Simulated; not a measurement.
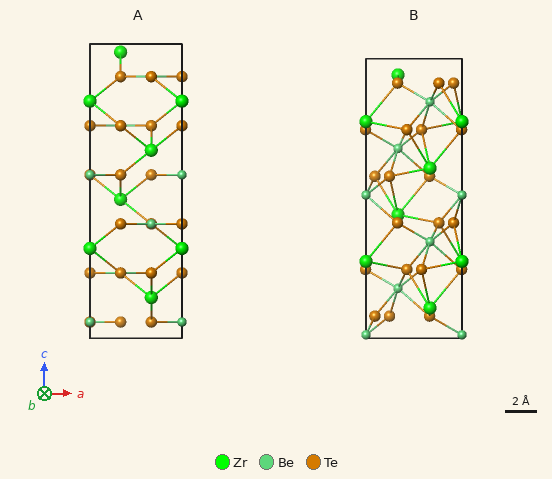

Two geometries of a crystal of ZrBeTe₃ (built on the NaNbO3-161 type type), drawn at one scale. One is the start of a relaxation, the other its converged end. Style: ball-and-stick. Shown: the conventional cell (3 times the calculation's cell), along the b axis. Lengths and directions refer to the drawn axes.

Theory: DFT, PBEsol, plane waves, PAW. Settings: plane-wave cutoff 420 eV; k-point mesh 4 × 4 × 4; occupations fermi dirac; smearing width 0.03 eV; no spin polarisation; cell and atoms relaxed; force threshold 0.01 eV/Å; at most 120 steps.

Which one is relaxed?

Structure A is the relaxed one. The energy falls by 4.014 eV per cell of the calculation in 13 accepted moves (16 points after the start). The largest force component goes from 1.3 to 0.0011 eV/Å. The pressure goes from −8.52 to 0.00 GPa. The line search rejected the trial steps at points 12, 14 of the run. At 1 point the geometry stayed and the basis and grid were re-selected for the new cell (energy shift of 1.0 meV per cell of the calculation at most each time). The largest moves relative to the cell, 0.84 Å, are those of Be atoms. Largest moves by element: Be 0.84 Å, Te 0.80 Å, Zr 0.59 Å. Cell: a = b 7.379 → 7.067 Å (−4.2 %), c 18.604 → 19.593 Å (+5.3 %). Volume −3.4 %. Among the contacts that change: Be–Te 2.857 → 4.027 Å, Te–Zr 3.360 → 2.867 Å, Te–Zr 3.174 → 2.867 Å, Be–Te 2.556 → 2.355 Å. Bond angles that change, for instance: Te–Zr–Te 138.1° → 180.0°, Te–Zr–Te 117.2° → 90.8°, Zr–Te–Zr 107.5° → 131.4°. The space group (tolerance 0.01 Å) goes from R3c (No. 161) to R-3c (No. 167).

Cost: the PBEsol relaxation behind this (10 atoms in its input) needed 1.8 min of wall time on 4 threads of Arm Neoverse V2, with a peak memory of 0.9 GiB. The command was `dft run input.yaml --threads 4 --pin off --max-ram 4608MiB --backend cpu --events-out ev --progress --plain --runs-dir out`. The host was shared with other jobs. The program was a development build.
